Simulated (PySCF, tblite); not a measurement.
**C3H10AlNSi: geometry, infrared bands and NMR shifts**

Wanted: the infrared bands and NMR shifts of C3H10AlNSi (`[AlH2][N]([SiH3])C1CC1`), by calculation.

The runs use tblite 0.8.0 and PySCF 2.14.0, with density-fitted response routines of our own; the level of theory stands in each step. All values are computed, except where a source is named. Atoms are numbered from 0 throughout.

## Step 1: The starting structure

16 atoms, charge 0, multiplicity 1; geometry from: force field or distance geometry start.

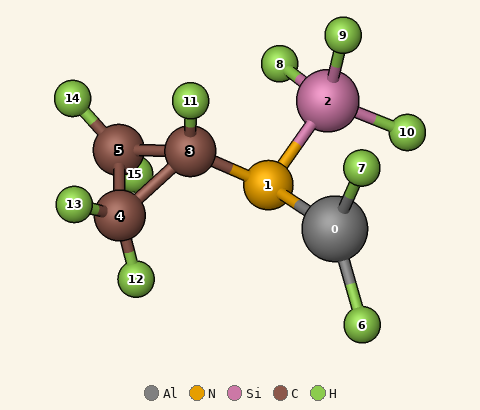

As it starts; aluminium grey, nitrogen amber, silicon pink, carbon brown, hydrogen green, atoms numbered.

## Step 2: Geometry optimisation with GFN2-xTB

What the job is given:

```
{"job": {"kind": "relax", "xc": "GFN2-xTB", "basis": "xTB"}, "charge": 0, "multiplicity": 1}
Al     2.235900    -0.455900     0.078000
N      0.487800     0.149900    -0.501300
Si     0.530500     1.937300    -0.427400
C     -0.514700    -0.327800     0.446300
C     -1.071100    -1.707900     0.107500
C     -1.908100    -0.462500    -0.155100
H      3.117000    -1.354900    -0.893800
H      2.778800    -0.042400     1.527800
H     -0.785800     2.460900    -0.838300
H      0.810100     2.394500     0.942200
H      1.542700     2.452200    -1.355100
H     -0.449600    -0.075000     1.536500
H     -0.659600    -2.166900    -0.811100
H     -1.397900    -2.305500     0.971500
H     -2.735900    -0.307700     0.573000
H     -1.987500    -0.179400    -1.212100
```

Started as:

```bash
$ OMP_NUM_THREADS=1 python probes_run.py task.json out
```

This one command runs all jobs of the session in turn.

The program printed:

```text
step      E/eV     max force
  0    -469.03947    2.289
  1    -469.21994    1.632
  2    -469.39585    0.628
  3    -469.42802    0.470
  4    -469.46801    0.460
  5    -469.48185    0.352
  6    -469.49564    0.339
  7    -469.50436    0.290
  8    -469.51798    0.416
  9    -469.53073    0.368
 10    -469.54314    0.298
 11    -469.55454    0.269
 12    -469.56831    0.427
 13    -469.58587    0.488
 14    -469.60359    0.389
 15    -469.61509    0.327
 16    -469.62399    0.279
 17    -469.63531    0.430
 18    -469.64865    0.449
 19    -469.66275    0.322
 20    -469.67493    0.242
 21    -469.68539    0.307
 22    -469.69513    0.305
 23    -469.70465    0.233
 24    -469.71389    0.254
 25    -469.72282    0.272
 26    -469.73084    0.289
 27    -469.73800    0.207
 28    -469.74407    0.205
 29    -469.74817    0.130
 30    -469.75104    0.171
 31    -469.75406    0.153
 32    -469.75760    0.128
 33    -469.76024    0.098
 34    -469.76157    0.086
 35    -469.76275    0.094
 36    -469.76415    0.105
 37    -469.76617    0.121
 38    -469.76841    0.158
 39    -469.77041    0.142
 40    -469.77207    0.089
 41    -469.77388    0.123
 42    -469.77620    0.137
 43    -469.77891    0.138
 44    -469.78184    0.154
 45    -469.78526    0.167
 46    -469.78987    0.194
 47    -469.79637    0.207
 48    -469.80408    0.198
 49    -469.81088    0.176
 50    -469.81648    0.213
 51    -469.82145    0.195
 52    -469.82539    0.253
 53    -469.83168    0.235
 54    -469.84215    0.192
 55    -469.85107    0.202
 56    -469.85790    0.195
 57    -469.86243    0.153
 58    -469.86602    0.123
 59    -469.86957    0.115
 60    -469.87257    0.150
 61    -469.87759    0.183
 62    -469.88071    0.147
 63    -469.88088    0.122
 64    -469.88362    0.100
 65    -469.88458    0.101
 66    -469.88805    0.118
 67    -469.88959    0.113
 68    -469.89164    0.091
 69    -469.89302    0.083
 70    -469.89460    0.081
 71    -469.89600    0.093
 72    -469.89794    0.105
 73    -469.89992    0.111
 74    -469.90228    0.135
 75    -469.90531    0.146
 76    -469.90957    0.188
 77    -469.91490    0.190
 78    -469.91982    0.171
 79    -469.92195    0.167
 80    -469.91831    0.291
 81    -469.92628    0.140
 82    -469.92771    0.116
 83    -469.93105    0.104
 84    -469.93461    0.154
 85    -469.93691    0.123
 86    -469.93840    0.081
 87    -469.93921    0.090
 88    -469.93988    0.085
 89    -469.94061    0.077
 90    -469.94146    0.066
 91    -469.94226    0.057
 92    -469.94292    0.057
 93    -469.94345    0.059
 94    -469.94397    0.058
 95    -469.94450    0.047
 96    -469.94498    0.054
 97    -469.94540    0.058
 98    -469.94583    0.053
 99    -469.94629    0.053
100    -469.94671    0.048
101    -469.94706    0.055
102    -469.94740    0.060
103    -469.94779    0.052
104    -469.94819    0.047
105    -469.94848    0.036
106    -469.94863    0.026
107    -469.94872    0.030
108    -469.94884    0.033
109    -469.94904    0.049
110    -469.94932    0.063
111    -469.94963    0.056
112    -469.94986    0.030
113    -469.94999    0.028
114    -469.95010    0.025
115    -469.95024    0.038
116    -469.95046    0.045
117    -469.95080    0.042
118    -469.95126    0.053
119    -469.95174    0.052
120    -469.95218    0.054
121    -469.95261    0.050
122    -469.95304    0.047
123    -469.95349    0.048
124    -469.95394    0.075
125    -469.95437    0.054
126    -469.95490    0.048
127    -469.95511    0.040
128    -469.95537    0.029
129    -469.95550    0.025
130    -469.95559    0.021
131    -469.95566    0.027
132    -469.95577    0.021
133    -469.95583    0.017
134    -469.95588    0.016
135    -469.95592    0.015
136    -469.95595    0.015
137    -469.95597    0.009
```

The steps of the relaxation: (not every step is listed)

```
step  energy from step 0 (eV)  largest force (eV/Å)
   0                   0.0000                2.2890
   1                  -0.1805                1.6316
   2                  -0.3564                0.6282
   3                  -0.3886                0.4705
   4                  -0.4285                0.4601
   5                  -0.4424                0.3520
   6                  -0.4562                0.3392
   7                  -0.4649                0.2902
   8                  -0.4785                0.4159
  20                  -0.6355                0.2416
  32                  -0.7181                0.1284
  44                  -0.7424                0.1540
  56                  -0.8184                0.1955
  68                  -0.8522                0.0906
  80                  -0.8788                0.2908
  92                  -0.9035                0.0570
 104                  -0.9087                0.0473
 116                  -0.9110                0.0450
 128                  -0.9159                0.0288
 132                  -0.9163                0.0214
 133                  -0.9164                0.0173
 134                  -0.9164                0.0160
 135                  -0.9164                0.0147
 136                  -0.9165                0.0147
 137                  -0.9165                0.0093
```

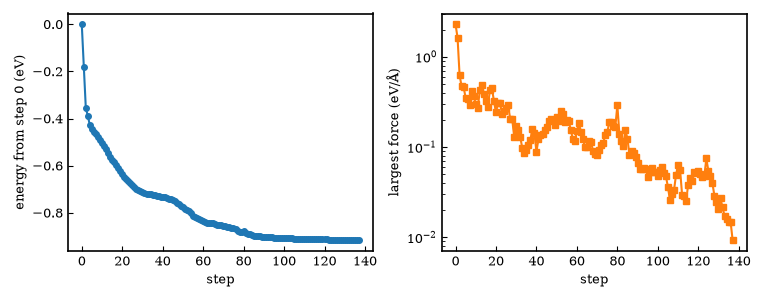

Energy and largest force along the relaxation.

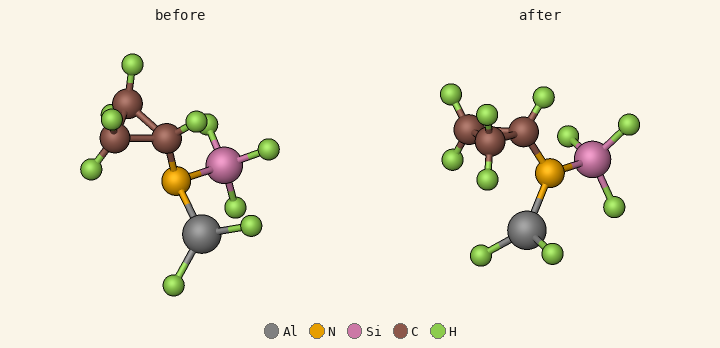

The geometry before (left) and after (right).

Distances of close pairs at the start and the end, largest changes first:

```
  bond  before (Å)  after (Å)  change (Å)
Al0–N1       1.939      1.813      -0.125
Al0–H7       1.602      1.545      -0.057
N1–Si2       1.789      1.741      -0.048
Al0–H6       1.590      1.547      -0.043
C3–H11       1.121      1.085      -0.036
C5–H14       1.113      1.080      -0.034
 C3–C4       1.526      1.496      -0.030
 C4–C5       1.523      1.498      -0.025
```

The next job starts from the end point, and lists it.

## Step 3: Infrared spectrum with GFN2-xTB

What the job is given:

```
{"job": {"kind": "ir", "xc": "GFN2-xTB", "basis": "xTB"}, "charge": 0, "multiplicity": 1}
Al     1.702951    -0.717449    -0.459669
N      0.518376     0.567149     0.025071
Si     0.527132     2.305537    -0.076083
C     -0.703678    -0.033363     0.490756
C     -0.715305    -1.512179     0.714698
C     -1.463302    -0.925603    -0.443090
H      1.644961    -1.341887    -1.874243
H      2.768235    -1.215833     0.542996
H     -0.500839     2.776562    -1.014135
H      0.232054     2.861873     1.251281
H      1.879053     2.635510    -0.532532
H     -1.278856     0.579039     1.177713
H      0.214248    -2.038634     0.485363
H     -1.259479    -1.934848     1.545284
H     -2.542615    -0.938525    -0.417906
H     -1.030536    -1.058404    -1.426913
```

The program printed:

```text
mode    cm-1     km/mol
  1      53.8      0.01
  2     109.8      0.94
  3     119.8      1.48
  4     165.5      0.87
  5     183.6      1.53
  6     209.3      0.38
  7     365.3     22.44
  8     401.2     10.10
  9     457.8     41.56
 10     499.0     14.47
 11     552.8    112.07
 12     577.2     82.46
 13     594.8    245.42
 14     741.7    206.83
 15     781.7      7.61
 16     784.1    348.11
 17     803.3    335.00
 18     817.3    280.73
 19     833.3     19.72
 20     888.5     91.54
 21     943.6     74.96
 22     963.9    151.25
 23    1022.3     59.93
 24    1049.5      3.40
 25    1074.6     34.35
 26    1084.0      1.85
 27    1135.4      3.23
 28    1150.3     75.11
 29    1252.2      1.34
 30    1344.3     50.62
 31    1398.0      1.46
 32    1456.7     24.59
 33    1767.9    365.97
 34    1783.2    202.08
 35    2186.4    423.94
 36    2206.5    160.94
 37    2230.0    339.49
 38    2911.5    110.15
 39    2996.0     49.58
 40    3040.7     17.83
 41    3078.9     14.93
 42    3089.8     50.75
```

Which atoms move in the most intense modes:

```
cm⁻¹  km/mol                       atoms
 595   245.4  H10 30 %, H7 17 %, H6 15 %
 742   206.8  H10 61 %, H9 20 %, H8 13 %
 784   348.1  H8 27 %, H10 26 %, H9 24 %
 803   335.0            H6 35 %, H7 32 %
 817   280.7            H9 43 %, H8 42 %
1768   366.0                     H6 88 %
2186   423.9            H8 49 %, H9 46 %
2230   339.5                    H10 95 %
```

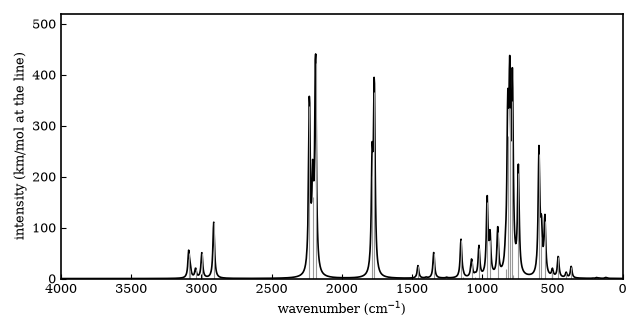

The infrared spectrum from these modes, unscaled. Lines are broadened to a width of 14 cm⁻¹ (Lorentzian).

## Step 4: Shielding tensors: PBE0/pcSseg-1

Same as in step 3 but for these lines:

```diff
@@ -1,2 +1,2 @@
-{"job": {"kind": "ir", "xc": "GFN2-xTB", "basis": "xTB"}, "charge": 0, "multiplicity": 1}
+{"job": {"kind": "nmr", "xc": "PBE0", "basis": "pcSseg-1"}, "charge": 0, "multiplicity": 1}
 Al     1.702951    -0.717449    -0.459669
```

Level: GIAO PBE0/pcSseg-1 NMR shielding, non-relativistic, gas phase.

The program printed:

```text
coarse grid: 13768 points
cycle   1  E = -706.4014603577  dE =  6.030e-01  |g| = 4.911e-01  |ddm| = 3.590e+00
cycle   2  E = -706.3421864240  dE =  5.927e-02  |g| = 7.113e-01  |ddm| = 1.204e+00
cycle   3  E = -706.4565760978  dE = -1.144e-01  |g| = 8.947e-02  |ddm| = 8.355e-01
cycle   4  E = -706.4581340351  dE = -1.558e-03  |g| = 3.458e-02  |ddm| = 1.118e-01
cycle   5  E = -706.4584162534  dE = -2.822e-04  |g| = 6.462e-03  |ddm| = 3.470e-02
cycle   6  E = -706.4584253173  dE = -9.064e-06  |g| = 1.095e-03  |ddm| = 7.607e-03
final grid: 122152 points
cycle   7  E = -706.4905625083  dE = -2.198e-05  |g| = 7.640e-03  |ddm| = 2.462e-02
cycle   8  E = -706.4905505229  dE =  1.199e-05  |g| = 1.045e-02  |ddm| = 1.792e-02
cycle   9  E = -706.4905769767  dE = -2.645e-05  |g| = 1.038e-03  |ddm| = 1.066e-02
cycle  10  E = -706.4905771972  dE = -2.205e-07  |g| = 2.337e-04  |ddm| = 1.030e-03
cycle  11  E = -706.4905772090  dE = -1.177e-08  |g| = 3.867e-05  |ddm| = 2.552e-04
cycle  12  E = -706.4905772093  dE = -2.813e-10  |g| = 1.535e-05  |ddm| = 5.544e-05
converged SCF energy = -706.4905772093

GIAO shielding tensors (ppm)
atom      isotropic    diamagn.    paramagn.     s11        s22        s33       span
  0 Al     337.440     796.099    -458.659    272.282    363.724    376.314    104.032
  1 N      239.769     326.706     -86.937    206.729    221.248    291.332     84.603
  2 Si     408.109     879.899    -471.790    351.401    396.311    476.614    125.214
  3 C      151.331     243.189     -91.859    114.103    130.019    209.870     95.767
  4 C      174.405     257.440     -83.035    143.214    167.420    212.581     69.367
  5 C      174.202     254.246     -80.044    139.933    169.208    213.465     73.531
  6 H       26.728      29.732      -3.004     23.516     24.984     31.685      8.168
  7 H       26.692      29.578      -2.885     23.822     24.276     31.979      8.157
  8 H       26.850      29.216      -2.366     22.775     25.331     32.445      9.670
  9 H       26.913      29.171      -2.258     23.020     25.365     32.354      9.334
 10 H       27.185      29.413      -2.229     23.690     25.334     32.531      8.841
 11 H       29.317      31.464      -2.147     22.874     28.102     36.974     14.101
 12 H       32.257      33.122      -0.865     26.074     31.262     39.436     13.362
 13 H       30.456      31.005      -0.549     24.751     26.188     40.429     15.677
 14 H       30.849      31.004      -0.154     25.446     26.294     40.809     15.363
 15 H       30.866      31.830      -0.963     25.418     29.066     38.115     12.696
```

Run time: 51 s. Hardware: 1 thread of Arm Neoverse N1, shared host; peak memory 0.73 GiB.

Shifts follow as δ = σ(reference) − σ, with reference shieldings (ppm) from runs at the same level and on the same kind of geometry: 1H TMS 31.72, 13C TMS 186.9, 29Si TMS 349.2, 15N NH3 267.7, 27Al AlH4- 490.0. The references are single molecules in the gas phase, so shifts against H2O, NH3, PH3, H3PO4 or CFCl3 are not on the usual liquid scales and can be off by tens of ppm. Shifts against hydride references such as AlH4− lie on their own scale. Atoms listed in one row are averaged.

```
      atoms                               environment  σ (ppm)  δ (ppm)
         C3                three-membered-ring carbon    151.3     35.6
     C4, C5                three-membered-ring carbon    174.3     12.6
     H6, H7      hydrogen on an aluminium bonded to N    26.71     5.01
H8, H9, H10         hydrogen on a silicon bonded to N    26.98     4.73
        H11  hydrogen on a three-membered-ring carbon    29.32     2.40
   H13, H14  hydrogen on a three-membered-ring carbon    30.65     1.06
   H12, H15  hydrogen on a three-membered-ring carbon    31.56     0.16
        Al0                aluminium bonded to N, 2 H    337.4    152.5
         N1              nitrogen bonded to C, Al, Si    239.8     28.0
        Si2                  silicon bonded to N, 3 H    408.1    -59.0
```

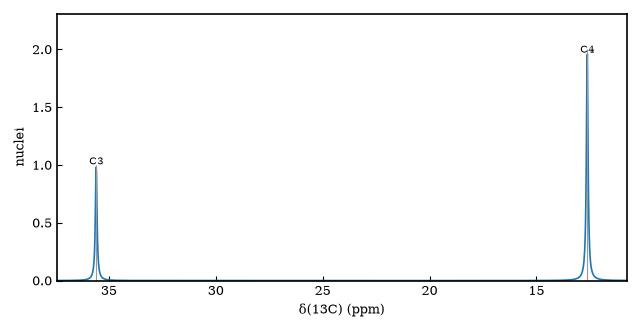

13C lines at the computed shifts, without couplings. Lines are broadened to a width of 0.09 ppm (Lorentzian).

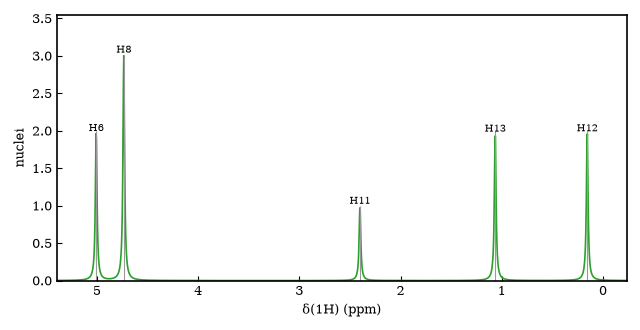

1H lines at the computed shifts, without couplings. Lines are broadened to a width of 0.02 ppm (Lorentzian).

The run also stored atomic charges by several schemes (e):

```
 atoms  Mulliken    IAO  Hirshfeld  ESP fit
   Al0      0.88   0.83       0.50     1.00
    N1     -0.95  -0.82      -0.33    -0.61
   Si2      0.63   0.74       0.34     0.40
    C3      0.01  -0.01       0.00    -0.05
C4, C5     -0.23  -0.30      -0.09    -0.30
```

ESP fit charges:

Al0 1.00; N1 -0.61; Si2 0.40; C3 -0.05; C4 -0.38; C5 -0.23; H6 -0.31; H7 -0.33; H8 -0.09; H9 -0.10; H10 -0.07; H11 0.18; H12 0.14; H13 0.19; H14 0.13; H15 0.12

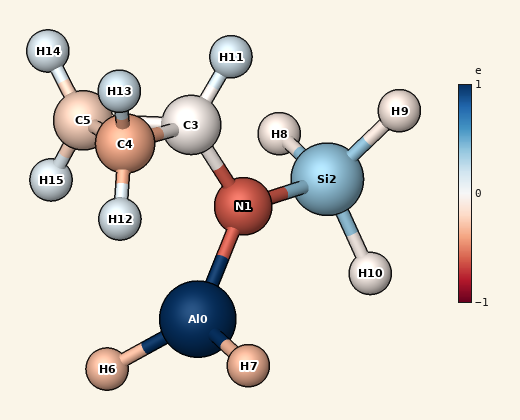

ESP fit charges, as colours on the atoms.

Mayer bond orders: Al0–N1 0.82, N1–Si2 0.95, N1–C3 0.94, C3–C4 0.97, C4–C5 0.94, C5–C3 0.94.

Ring of atoms C3, C4, C5: NICS(0) -40.5, NICS(1) -7.8, NICS(1)zz -21.5 ppm (means of both faces; NICS(1) differs between them: -9.3 and -6.2).

The two faces differ (NICS(1)zz -24.3 and -18.8 ppm).

In rings of three or four atoms NICS is ruled by the nearby σ bonds, so it says little on aromaticity.

The fields below are evaluated on a grid from the run's orbitals.

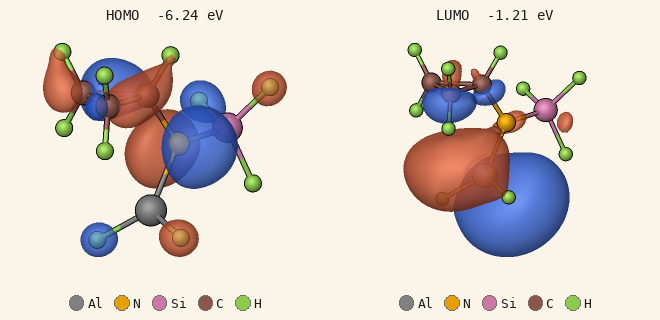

PBE0/pcSseg-1 orbitals near the gap, drawn at the value that encloses 70 % of each; the two colours are the two signs.

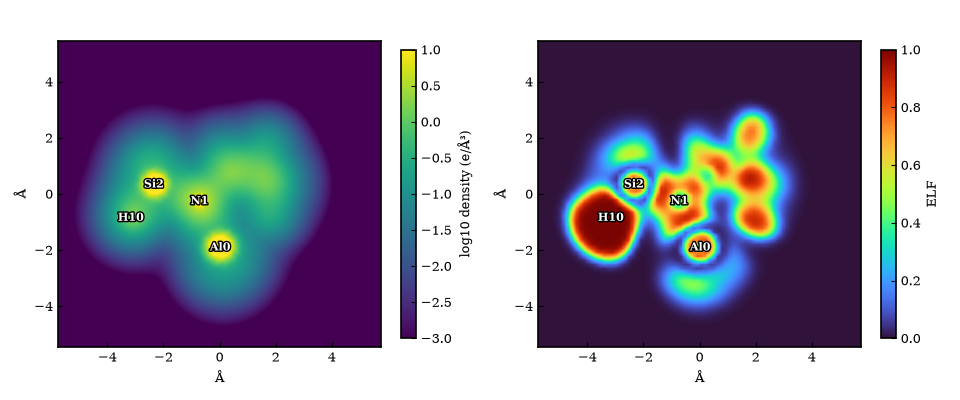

Density (left) and ELF (right) in a plane through or near 4 of the atoms.

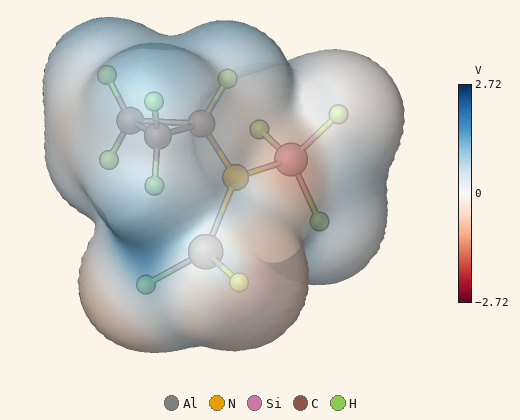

The potential that a unit positive charge feels on the 0.002 e/bohr³ surface, from -0.65 V near N1 to 2.72 V near Al0.

## Step 5: What came out

| quantity | value |
| --- | --- |
| strongest single infrared mode (GFN2-xTB) | 2186 cm⁻¹, 424 km/mol |
| zero-point energy (GFN2-xTB) | 70.2 kcal/mol |
| 13C shifts against TMS (PBE0/pcSseg-1, means over atoms taken as alike) | 35.6, 12.6 ppm |
| 1H shifts against TMS (PBE0/pcSseg-1, means over atoms taken as alike) | 5.01, 4.73, 2.40, 1.06, 0.16 ppm |
| 27Al shifts against AlH4- (PBE0/pcSseg-1) | 152.5 ppm |
| 15N shifts against NH3 (PBE0/pcSseg-1) | 28.0 ppm |
| 29Si shifts against TMS (PBE0/pcSseg-1) | -59.0 ppm |
| surface potential, least and greatest | -0.65 V and 2.72 V |

In words: The optimisation took 137 steps and gained 0.916 eV; among the close pairs (by a distance rule), Al0–N1 changed most, from 1.939 to 1.813 Å. No mode is imaginary among the 42: a minimum at this level. The strongest single mode, at 2186 cm⁻¹, moves mainly H8 and H9. GFN2-xTB is a fitted tight-binding method: band positions and strengths are rough. Its intensities can rank the bands wrongly. At PBE0/pcSseg-1: The largest span, 125 ppm, is at Si2, where the paramagnetic term is -472 ppm. At PBE0/pcSseg-1, counted by nearest atom on the grid, the HOMO lies on N1 54 %; C5 10 %, the LUMO on Al0 34 %; H6, H7, H12 about 14 % each.
